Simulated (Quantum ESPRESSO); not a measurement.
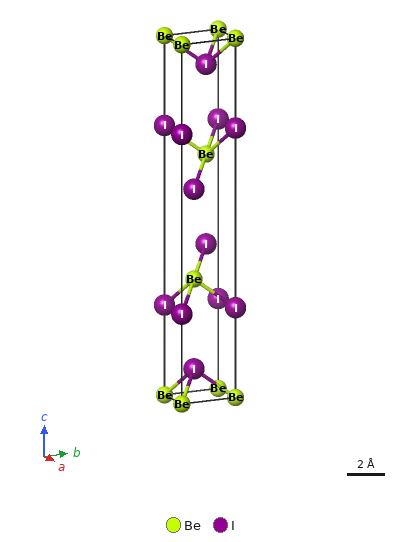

*The structure (ball-and-stick view of the cell 3 times as large as that of the calculation, set on its symmetry axes, seen slightly off an axis).*

**Fields calculation, with input and output: BeI$_{2}$ (part 1 of 3)**

The run: fields calculation of BeI$_{2}$ (R-3m, 3 atoms in the cell). Method and program: Kohn-Sham DFT of a periodic cell, RPBE with D3, PseudoDojo 0.4 SR PBE stringent, no spin polarisation (Quantum ESPRESSO 7.5).

The structure was made by swapping elements on the sites of another compound; it need not be a known phase.

Input file:
```
&CONTROL
  calculation = 'scf'
  prefix = 'pwscf'
  outdir = './tmp'
  pseudo_dir = './pseudo'
  tprnfor = .true.
  tstress = .true.
  disk_io = 'low'
/
&SYSTEM
  ibrav = 0
  nat = 3
  ntyp = 2
  ecutwfc = 106
  nbnd = 37
  input_dft = 'rpbe'
  occupations = 'smearing'
  smearing = 'gaussian'
  degauss = 0.00734986
  vdw_corr = 'grimme-d3'
  dftd3_version = 3
/
&ELECTRONS
  conv_thr = 6d-10
  electron_maxstep = 120
  mixing_beta = 0.5
/
ATOMIC_SPECIES
Be     9.0122 Be.upf
I    126.9045 I.upf
CELL_PARAMETERS bohr
   3.7931773490    2.1899919651   12.3727025751
  -3.7931773490    2.1899919651   12.3727025751
   0.0000000000   -4.3799839302   12.3727025751
ATOMIC_POSITIONS bohr
Be     0.0000000000    0.0000000000    0.0000000000
I      0.0000000000    0.0000000000    9.2795269313
I      0.0000000000    0.0000000000   27.8385807939
K_POINTS automatic
8 8 8 0 0 0
```

File pp_density.in:
```
&INPUTPP
  prefix = 'pwscf'
  outdir = './tmp'
  filplot = 'density.dat'
  plot_num = 0
/
&PLOT
  nfile = 1
  filepp(1) = 'density.dat'
  iflag = 3
  output_format = 6
  fileout = 'density.cube'
/
```

File pp_potential.in:
```
&INPUTPP
  prefix = 'pwscf'
  outdir = './tmp'
  filplot = 'potential.dat'
  plot_num = 11
/
&PLOT
  nfile = 1
  filepp(1) = 'potential.dat'
  iflag = 3
  output_format = 6
  fileout = 'potential.cube'
/
```

File pp_elf.in:
```
&INPUTPP
  prefix = 'pwscf'
  outdir = './tmp'
  filplot = 'elf.dat'
  plot_num = 8
/
&PLOT
  nfile = 1
  filepp(1) = 'elf.dat'
  iflag = 3
  output_format = 6
  fileout = 'elf.cube'
/
```

File pp_potential_ks.in:
```
&INPUTPP
  prefix = 'pwscf'
  outdir = './tmp'
  filplot = 'potential_ks.dat'
  plot_num = 1
/
&PLOT
  nfile = 1
  filepp(1) = 'potential_ks.dat'
  iflag = 3
  output_format = 6
  fileout = 'potential_ks.cube'
/
```

Run as:
```bash
OMP_NUM_THREADS=1 pw.x -in pw.in > pw.out
OMP_NUM_THREADS=1 pp.x -in pp_density.in > pp_density.out
OMP_NUM_THREADS=1 pp.x -in pp_potential.in > pp_potential.out
OMP_NUM_THREADS=1 pp.x -in pp_elf.in > pp_elf.out
OMP_NUM_THREADS=1 pp.x -in pp_potential_ks.in > pp_potential_ks.out
```

Log:
```
This program is part of the open-source Quantum ESPRESSO suite
     for quantum simulation of materials; please cite
         "P. Giannozzi et al., J. Phys.:Condens. Matter 21 395502 (2009);
         "P. Giannozzi et al., J. Phys.:Condens. Matter 29 465901 (2017);
         "P. Giannozzi et al., J. Chem. Phys. 152 154105 (2020);
          URL
     in publications or presentations arising from this work. More details at

     IMPORTANT: XC functional enforced from input :
     Exchange-correlation= RPBE
                           (   1   4  44   4   0   0   0)
     Any further DFT definition will be discarded
     Please, verify this is what you really want

     Message from routine setup:
     using ibrav=0 with symmetry is DISCOURAGED, use correct ibrav instead

     G-vector sticks info
     --------------------
     sticks:   dense  smooth     PW     G-vecs:    dense   smooth      PW
     Sum        3215    3215    949                90921    90921   14431

     Using Slab Decomposition

     bravais-lattice index     =            0
     lattice parameter (alat)  =      13.1251  a.u.
     unit-cell volume          =     616.6823 (a.u.)^3
     number of atoms/cell      =            3
     number of atomic types    =            2
     number of electrons       =        54.00
     number of Kohn-Sham states=           37
     kinetic-energy cutoff     =     106.0000  Ry
     charge density cutoff     =     424.0000  Ry
     scf convergence threshold =      6.0E-10
     mixing beta               =       0.5000
     number of iterations used =            8  plain     mixing
     Exchange-correlation= RPBE
                           (   1   4  44   4   0   0   0)

     celldm(1)=  13.125092  celldm(2)=   0.000000  celldm(3)=   0.000000
     celldm(4)=   0.000000  celldm(5)=   0.000000  celldm(6)=   0.000000

     crystal axes: (cart. coord. in units of alat)
               a(1) = (   0.289002   0.166855   0.942676 )
               a(2) = (  -0.289002   0.166855   0.942676 )
               a(3) = (   0.000000  -0.333711   0.942676 )

     reciprocal axes: (cart. coord. in units 2 pi/alat)
               b(1) = (  1.730092  0.998869  0.353603 )
               b(2) = ( -1.730092  0.998869  0.353603 )
               b(3) = ( -0.000000 -1.997738  0.353603 )

     PseudoPot. # 1 for Be read from file:
     Be.upf
     Pseudo is Norm-conserving, Zval =  4.0
     Generated using ONCVPSP code by D. R. Hamann
     Using radial grid of 1358 points,  4 beta functions with:
                l(1) =   0
                l(2) =   0
                l(3) =   1
                l(4) =   1

     PseudoPot. # 2 for I  read from file:
     I.upf
     Pseudo is Norm-conserving + core correction, Zval = 25.0
     Generated using ONCVPSP code by D. R. Hamann
     Using radial grid of 1188 points,  8 beta functions with:
                l(1) =   0
                l(2) =   0
                l(3) =   1
                l(4) =   1
                l(5) =   2
                l(6) =   2
                l(7) =   3
                l(8) =   3

     atomic species   valence    mass     pseudopotential
     Be                4.00     9.01220     Be( 1.00)
     I                25.00   126.90450     I ( 1.00)

     12 Sym. Ops., with inversion, found

   Cartesian axes

     site n.     atom                  positions (alat units)
         1        Be     tau(   1) = (   0.0000000   0.0000000   0.0000000  )
         2        I      tau(   2) = (   0.0000000   0.0000000   0.7070066  )
         3        I      tau(   3) = (   0.0000000   0.0000000   2.1210199  )

     --------------------------------------------
     DFT-D3 Dispersion Correction (3-body terms):
     --------------------------------------------
       Reference C6 values for interpolation:

         atom   Coordination number   C6
         Be         0.000           514.97
         Be         0.981           271.69
         Be         1.970           110.27
         I          0.000           703.93
         I          0.997           717.00

       Values used:

         atom   Coordination number  R0_AB[au]  C6      C8
         Be         4.418            2.927    110.27   4913.22
         I          3.706            3.532    717.00  65856.01
         I          3.706            3.532    717.00  65856.01

         Molecular C6 ( Ry / a.u.^6 ) =      4089.69

     number of k points=    65  Gaussian smearing, width (Ry)=  0.0073
                       cart. coord. in units 2pi/alat
        k(    1) = (   0.0000000   0.0000000   0.0000000), wk =   0.0039062
        k(    2) = (  -0.0000000  -0.2497173   0.0442004), wk =   0.0234375
        k(    3) = (  -0.0000000  -0.4994345   0.0884009), wk =   0.0234375
        k(    4) = (  -0.0000000  -0.7491518   0.1326013), wk =   0.0234375
        k(    5) = (   0.0000000   0.9988691  -0.1768017), wk =   0.0117188
        k(    6) = (  -0.2162615  -0.1248586   0.0884009), wk =   0.0234375
        k(    7) = (  -0.2162615  -0.3745759   0.1326013), wk =   0.0468750
        k(    8) = (  -0.2162615  -0.6242932   0.1768017), wk =   0.0468750
        k(    9) = (  -0.2162615   1.1237277  -0.1326013), wk =   0.0468750
        k(   10) = (  -0.2162615   0.8740104  -0.0884009), wk =   0.0468750
        k(   11) = (  -0.2162615   0.6242932  -0.0442004), wk =   0.0468750
        k(   12) = (  -0.2162615   0.3745759   0.0000000), wk =   0.0234375
        k(   13) = (  -0.4325230  -0.2497173   0.1768017), wk =   0.0234375
        k(   14) = (  -0.4325230  -0.4994345   0.2210022), wk =   0.0468750
        k(   15) = (  -0.4325230   1.2485863  -0.0884009), wk =   0.0468750
        k(   16) = (  -0.4325230   0.9988691  -0.0442004), wk =   0.0468750
        k(   17) = (  -0.4325230   0.7491518   0.0000000), wk =   0.0234375
        k(   18) = (  -0.6487845  -0.3745759   0.2652026), wk =   0.0234375
        k(   19) = (  -0.6487845   1.3734450  -0.0442004), wk =   0.0468750
        k(   20) = (  -0.6487845   1.1237277  -0.0000000), wk =   0.0234375
        k(   21) = (   0.8650460   0.4994345  -0.3536035), wk =   0.0117188
        k(   22) = (  -0.0000000   0.0000000   0.1326013), wk =   0.0078125
        k(   23) = (  -0.0000000  -0.2497173   0.1768017), wk =   0.0234375
        k(   24) = (  -0.0000000  -0.4994345   0.2210022), wk =   0.0234375
        k(   25) = (   0.0000000   1.2485863  -0.0884009), wk =   0.0234375
        k(   26) = (   0.0000000   0.9988691  -0.0442004), wk =   0.0234375
        k(   27) = (   0.0000000   0.7491518   0.0000000), wk =   0.0234375
        k(   28) = (   0.0000000   0.4994345   0.0442004), wk =   0.0234375
        k(   29) = (  -0.2162615  -0.1248586   0.2210022), wk =   0.0234375
        k(   30) = (  -0.2162615  -0.3745759   0.2652026), wk =   0.0468750
        k(   31) = (  -0.2162615   1.3734450  -0.0442004), wk =   0.0468750
        k(   32) = (  -0.2162615   1.1237277  -0.0000000), wk =   0.0468750
        k(   33) = (  -0.2162615   0.8740104   0.0442004), wk =   0.0468750
        k(   34) = (  -0.2162615   0.6242932   0.0884009), wk =   0.0468750
        k(   35) = (  -0.4325230  -0.2497173   0.3094030), wk =   0.0234375
        k(   36) = (  -0.4325230   1.4983036   0.0000000), wk =   0.0468750
        k(   37) = (  -0.4325230   1.2485863   0.0442004), wk =   0.0468750
        k(   38) = (  -0.4325230   0.9988691   0.0884009), wk =   0.0468750
        k(   39) = (  -0.4325230   0.7491518   0.1326013), wk =   0.0468750
        k(   40) = (   1.0813075   0.6242932  -0.3094030), wk =   0.0234375
        k(   41) = (   1.0813075   0.3745759  -0.2652026), wk =   0.0468750
        k(   42) = (   1.0813075   0.1248586  -0.2210022), wk =   0.0468750
        k(   43) = (   1.0813075  -0.1248586  -0.1768017), wk =   0.0234375
        k(   44) = (   0.8650460   0.4994345  -0.2210022), wk =   0.0234375
        k(   45) = (   0.8650460   0.2497173  -0.1768017), wk =   0.0468750
        k(   46) = (   0.6487845   0.3745759  -0.1326013), wk =   0.0234375
        k(   47) = (  -0.0000000   0.0000000   0.2652026), wk =   0.0078125
        k(   48) = (  -0.0000000  -0.2497173   0.3094030), wk =   0.0234375
        k(   49) = (   0.0000000   1.4983036   0.0000000), wk =   0.0234375
        k(   50) = (   0.0000000   1.2485863   0.0442004), wk =   0.0234375
        k(   51) = (   0.0000000   0.9988691   0.0884009), wk =   0.0234375
        k(   52) = (  -0.2162615  -0.1248586   0.3536035), wk =   0.0234375
        k(   53) = (  -0.2162615   1.6231623   0.0442004), wk =   0.0468750
        k(   54) = (  -0.2162615   1.3734450   0.0884009), wk =   0.0468750
        k(   55) = (  -0.2162615   1.1237277   0.1326013), wk =   0.0468750
        k(   56) = (   1.2975690   0.7491518  -0.2652026), wk =   0.0234375
        k(   57) = (   1.2975690   0.4994345  -0.2210022), wk =   0.0468750
        k(   58) = (   1.2975690   0.2497173  -0.1768017), wk =   0.0234375
        k(   59) = (   1.0813075   0.6242932  -0.1768017), wk =   0.0234375
        k(   60) = (  -0.0000000   0.0000000   0.3978039), wk =   0.0078125
        k(   61) = (   0.0000000   1.7480209   0.0884009), wk =   0.0234375
        k(   62) = (   0.0000000   1.4983036   0.1326013), wk =   0.0234375
        k(   63) = (   1.5138305   0.8740104  -0.2210022), wk =   0.0234375
        k(   64) = (   1.5138305   0.6242932  -0.1768017), wk =   0.0234375
        k(   65) = (   0.0000000   0.0000000  -0.5304052), wk =   0.0039062

     Dense  grid:    90921 G-vectors     FFT dimensions: (  90,  90,  90)

     Initial potential from superposition of free atoms

     starting charge      53.9997, renormalised to      54.0000
     Starting wfcs are   28 randomized atomic wfcs +    9 random wfcs

     Self-consistent Calculation

     iteration #  1     ecut=   106.00 Ry     beta= 0.50
     Davidson diagonalization with overlap
     ethr =  1.00E-02,  avg # of iterations =  6.7

     Threshold (ethr) on eigenvalues was too large:
     Diagonalizing with lowered threshold

     Davidson diagonalization with overlap
     ethr =  4.08E-05,  avg # of iterations =  6.1

     total energy              =   -1279.62501592 Ry
     estimated scf accuracy    <       0.02156849 Ry

     iteration #  2     ecut=   106.00 Ry     beta= 0.50
     Davidson diagonalization with overlap
     ethr =  3.99E-05,  avg # of iterations =  2.0

     total energy              =   -1279.62737150 Ry
     estimated scf accuracy    <       0.00420555 Ry

     iteration #  3     ecut=   106.00 Ry     beta= 0.50
     Davidson diagonalization with overlap
     ethr =  7.79E-06,  avg # of iterations =  2.4

     total energy              =   -1279.62815931 Ry
     estimated scf accuracy    <       0.00176871 Ry

     iteration #  4     ecut=   106.00 Ry     beta= 0.50
     Davidson diagonalization with overlap
     ethr =  3.28E-06,  avg # of iterations =  2.3

     total energy              =   -1279.62847708 Ry
     estimated scf accuracy    <       0.00010715 Ry

     iteration #  5     ecut=   106.00 Ry     beta= 0.50
     Davidson diagonalization with overlap
     ethr =  1.98E-07,  avg # of iterations =  2.0

     total energy              =   -1279.62849299 Ry
     estimated scf accuracy    <       0.00000366 Ry

     iteration #  6     ecut=   106.00 Ry     beta= 0.50
     Davidson diagonalization with overlap
     ethr =  6.78E-09,  avg # of iterations =  2.4

     total energy              =   -1279.62849430 Ry
     estimated scf accuracy    <       0.00000040 Ry

     iteration #  7     ecut=   106.00 Ry     beta= 0.50
     Davidson diagonalization with overlap
     ethr =  7.49E-10,  avg # of iterations =  2.7

     total energy              =   -1279.62849448 Ry
     estimated scf accuracy    <       0.00000002 Ry

     iteration #  8     ecut=   106.00 Ry     beta= 0.50
     Davidson diagonalization with overlap
     ethr =  3.87E-11,  avg # of iterations =  3.8

     total energy              =   -1279.62849449 Ry
     estimated scf accuracy    <          1.7E-09 Ry

     iteration #  9     ecut=   106.00 Ry     beta= 0.50
     Davidson diagonalization with overlap
     ethr =  3.08E-12,  avg # of iterations =  2.7

     End of self-consistent calculation

          k = 0.0000 0.0000 0.0000 ( 11441 PWs)   bands (ev):

  -167.8227-167.8227-114.8079-114.8079-114.8079-114.8079-114.7903-114.7902
   -95.7024 -37.5126 -37.5126 -37.5125 -37.5125 -37.4970 -37.4970 -37.4958
   -37.4958 -37.4936 -37.4929  -5.9216  -5.0267   2.3682   6.2398   6.2398
     6.4354   6.4354   6.5385   9.5931  10.6013  11.1579  11.1579  14.9323
    15.1029  15.1029  15.6603  16.1306  17.9085

          k =-0.0000-0.2497 0.0442 ( 11392 PWs)   bands (ev):

  -167.8227-167.8227-114.8079-114.8079-114.8079-114.8079-114.7903-114.7902
   -95.7024 -37.5126 -37.5125 -37.5123 -37.5123 -37.4969 -37.4968 -37.4959
   -37.4958 -37.4933 -37.4929  -5.8215  -4.9744   2.5058   5.3859   5.8023
     5.9753   6.3936   6.4858  10.1064  10.9106  11.3592  11.4158  14.4599
    15.1647  15.4636  15.6214  16.0361  17.2397

          k =-0.0000-0.4994 0.0884 ( 11381 PWs)   bands (ev):

  -167.8227-167.8227-114.8079-114.8079-114.8079-114.8079-114.7903-114.7902
   -95.7024 -37.5125 -37.5124 -37.5118 -37.5118 -37.4968 -37.4967 -37.4962
   -37.4960 -37.4930 -37.4926  -5.5485  -4.8557   2.8502   4.1096   4.6661
     5.5428   6.1697   6.1807   9.8745  11.3693  11.9166  12.1587  13.8389
    15.0327  16.0226  16.3059  16.5230  16.7943

          k =-0.0000-0.7492 0.1326 ( 11369 PWs)   bands (ev):

  -167.8227-167.8227-114.8079-114.8079-114.8079-114.8079-114.7903-114.7902
   -95.7024 -37.5124 -37.5124 -37.5113 -37.5113 -37.4968 -37.4966 -37.4965
   -37.4962 -37.4926 -37.4925  -5.1912  -4.7811   2.8072   3.4278   4.1130
     5.2109   5.6134   5.9327   9.4649  11.0664  12.2457  12.7024  13.6351
    15.2944  16.0733  16.7799  17.1263  17.8316

          k = 0.0000 0.9989-0.1768 ( 11360 PWs)   bands (ev):

  -167.8227-167.8227-114.8079-114.8079-114.8079-114.8079-114.7902-114.7902
   -95.7024 -37.5124 -37.5124 -37.5110 -37.5110 -37.4968 -37.4967 -37.4965
   -37.4964 -37.4925 -37.4924  -4.9328  -4.8466   2.5323   3.1618   4.5035
     5.0674   5.0902   5.8374   9.3159  10.8287  12.3367  12.9756  13.4708
    15.1396  16.5397  16.6899  17.2691  19.1741

          k =-0.2163-0.1249 0.0884 ( 11391 PWs)   bands (ev):
```

Time and hardware: the Quantum ESPRESSO run behind this (3 atoms in its input) took 6.9 min of wall time on one thread of AMD EPYC 9R45 (Zen 5). The host was shared with other jobs, which can slow a run.
